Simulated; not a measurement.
**A ladder of methods for C2H2Cl2Sn (SMILES C#[C][SnH]([Cl])[Cl])**

The species is C2H2Cl2Sn (7 atoms), meant as a singlet with charge 0. As SMILES, `C#[C][SnH]([Cl])[Cl]`. The coordinates come from a PBE0-D4/def2-TZVP relaxation.

Each level gives the vertical energy of the triplet above the singlet (eV). The values are calculated.

```tsv
level	kind	program	value (eV)	CPU time (all runs)
SVWN5/def2-SVP (core potential)	LDA	unnamed code	5.20	50 s
BLYP/def2-SVP (core potential)	GGA	unnamed code	5.19	1.8 min
revPBE/def2-SVP (core potential)	GGA	unnamed code	5.15	1.9 min
wB97M-V/def2-SVP (core potential)	range-separated hybrid	unnamed code	5.49	7.9 min
B2PLYP/def2-SVP (core potential)	double hybrid	unnamed code	5.53	1.8 min
RPA@PBE/def2-SVP (core potential)	RPA	unnamed code	5.63	2.6 min
MP2/def2-SVP (core potential)	perturbation theory	unnamed code	5.98	77 s
CCSD/def2-SVP (core potential)	coupled cluster or CI	unnamed code	5.49	5 min
```

Spin-orbit coupling, which can split open shells on such heavy atoms by tenths of an eV, is left out. The values span 5.15 to 5.98 eV. In the correlated wave-function rows the outer d shell of Sn is correlated, in sets not made for it. Times are those of the runs behind each value, whatever else they computed, on shared processors: orders of magnitude only.

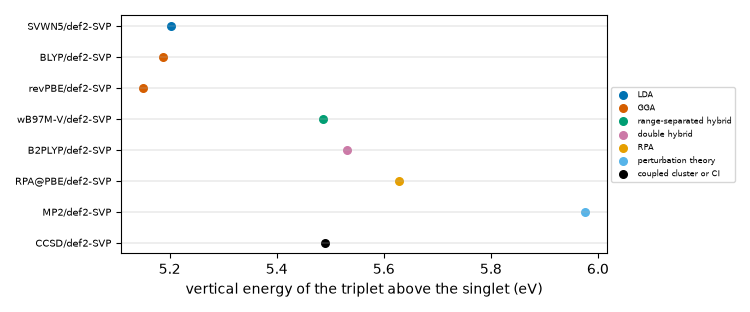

The values of the table, level by level.

Hardware for the timed run behind this: one thread of Arm Neoverse V1. The host was shared, and the program was a development build.
